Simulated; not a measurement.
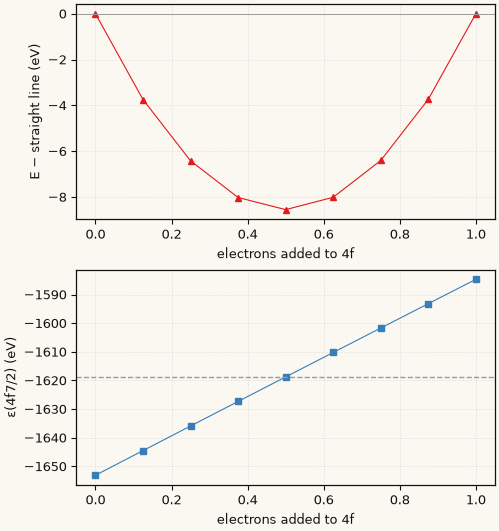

Computed with the in-house radial solver: Dirac Kohn-Sham, PBE, spin-unpolarised, spherical densities, point nucleus. The occupation of the 4f shell is varied from U³⁸⁺ ([Kr] 4d10 4f8 (4f5/2: 6, 4f7/2: 2)) to U³⁷⁺ ([Kr] 4d10 4f9 (4f5/2: 6, 4f7/2: 3)), with spherical fractional occupations. The plot shows the total energy less the straight line between the end points, and the eigenvalue of 4f7/2 (the dashed line is minus the energy to take the whole electron out).

Q: Is the energy convex or concave in the occupation, and by how much?

A: The curve is convex (below the straight line), with the largest deviation among the points computed, −8.55 eV, at 0.5. The end points differ by 1619 eV, the energy to take the electron out. The eigenvalue, which is the slope of the energy (Janak's theorem), moves from −1653 eV at 0 to −1585 eV at 1; for a straight line it would stay constant, and a parabola would sag by an eighth of this change, scaled to a whole electron, 8.55 eV. Convexity is the mark of the delocalisation error, which puts fractional charges too low; for p, d and f shells the spherical spreading of the fraction adds to it.

Timing: 9 timed runs behind this took 0.07 to 0.08 s of wall time each (median 0.08 s), on one thread (processor not recorded).
